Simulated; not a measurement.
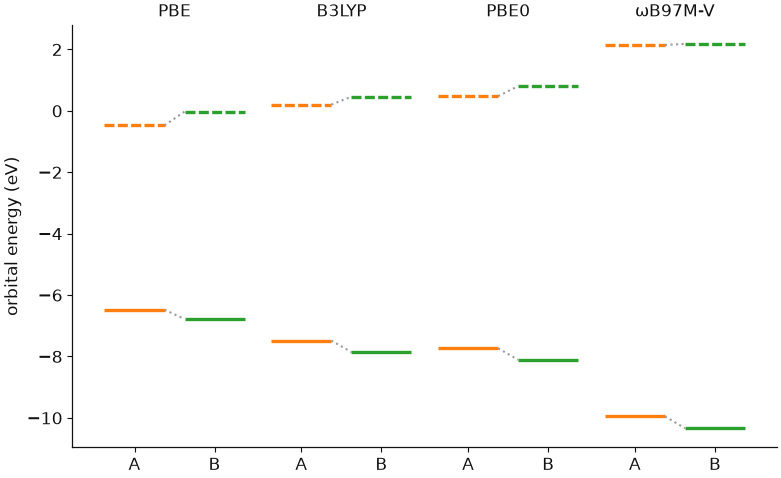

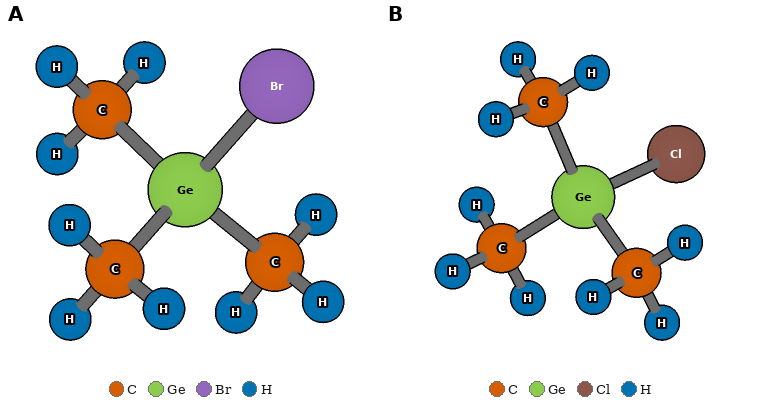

One change: A, C₃H₉BrGe (SMILES [CH3][Ge]([CH3])([CH3])[Br]), becomes B, C₃H₉ClGe (SMILES [CH3][Ge]([CH3])([CH3])[Cl]). Br on Ge is replaced by Cl. HOMO (solid) and LUMO (dashed) computed in def2-TZVPP at PBE0-D4/def2-TZVP geometries, both minima by their frequencies, gas phase. Empty levels above zero depend strongly on the basis.

> What does the change do to HOMO and LUMO?

PBE: the HOMO falls by 0.30 eV, the LUMO rises by 0.45 eV, and the separation goes from 6.00 to 6.75 eV. B3LYP: the HOMO falls by 0.38 eV, the LUMO rises by 0.26 eV, and the separation goes from 7.68 to 8.32 eV. PBE0: the HOMO falls by 0.37 eV, the LUMO rises by 0.33 eV, and the separation goes from 8.21 to 8.91 eV. ωB97M-V: the HOMO falls by 0.38 eV, the LUMO rises by 0.03 eV, and the separation goes from 12.10 to 12.52 eV.

> Do the functionals agree on the effect?

They agree on the direction for both levels; the HOMO shift lies between −0.38 and −0.30 eV and the LUMO shift between 0.03 and 0.45 eV, while the separations themselves differ by up to 6.1 eV between functionals.
